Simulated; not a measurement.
Structure (in its standard cell), the end point of a relaxation with the program, DFT, PAW plane waves, r2scan; the starting structure was generated, so it need not be a known form of this composition:

```cif
data_structure
_symmetry_space_group_name_H-M 'Pmmn:1'
_symmetry_Int_Tables_number 59
_cell_length_a 4.7869
_cell_length_b 5.6484
_cell_length_c 4.9812
_cell_angle_alpha 90.000
_cell_angle_beta 90.000
_cell_angle_gamma 90.000
_cell_volume 134.68
loop_
_atom_site_label
_atom_site_type_symbol
_atom_site_symmetry_multiplicity
_atom_site_Wyckoff_symbol
_atom_site_fract_x
_atom_site_fract_y
_atom_site_fract_z
_atom_site_occupancy
W1 W 4 e 0.00000 0.74877 0.33018 1
W2 W 2 b 0.50000 0.00000 0.18142 1
Sb1 Sb 2 a 0.00000 0.00000 0.83639 1
```

What does the kinematic electron diffraction pattern along [101] look like at 100 kV (B = 0.8 Å²)?

Answer. The spots form a centred rectangular net with both shortest vectors at d = 2.19 Å, 78.6° apart. They are 1 2 -1 and -1 2 1. The pattern has symmetry 2mm. A screw axis and a glide plane both extinguish reflections such as 0 1 0, 0 3 0, 0 5 0; reflections such as 1 0 -1, 1 -1 -1, 1 1 -1 are allowed by the space group alone, but for these atoms absent or too weak to see.

Strongest reflections with d > 1.08 Å, one of each family (|F|² from tabulated Gaussian fits of the electron scattering factors, times a small damping for the curvature of the Ewald sphere):

```csv
hkl,d (Å),I (strongest = 100)
1 2 -1,2.186,100
0 4 0,1.412,51
2 0 -2,1.726,24
2 4 -2,1.093,8
```

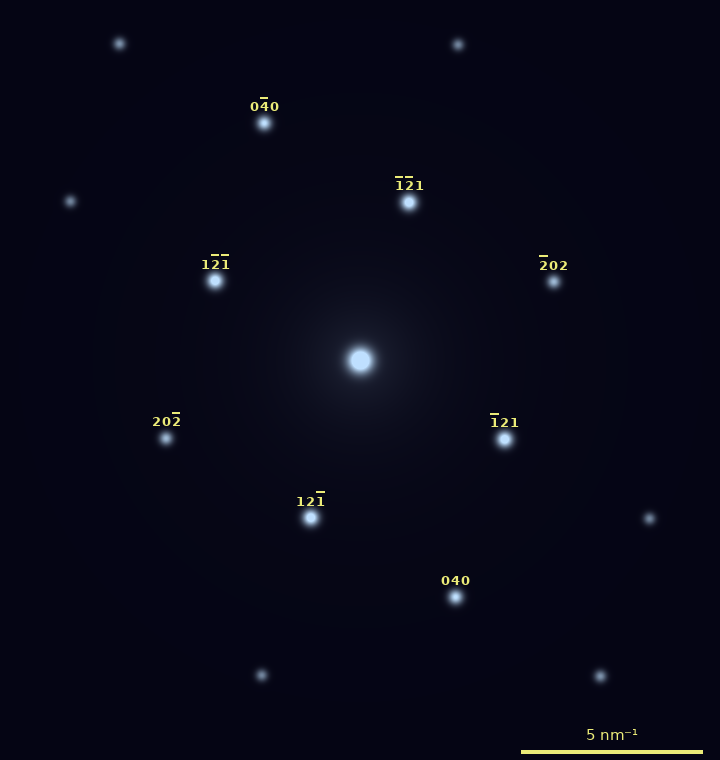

Calculated pattern, seen from the source side with [101] pointing towards the source.

The run behind this (8 atoms in its input) took 3.4 min on 2 threads of Arm Neoverse V2. Launch command: `dft run input.yaml --threads 2 --pin off --max-ram 3584MiB --backend cpu --events-out ev --progress --plain --runs-dir out`. The host was shared, and the program was a development build.
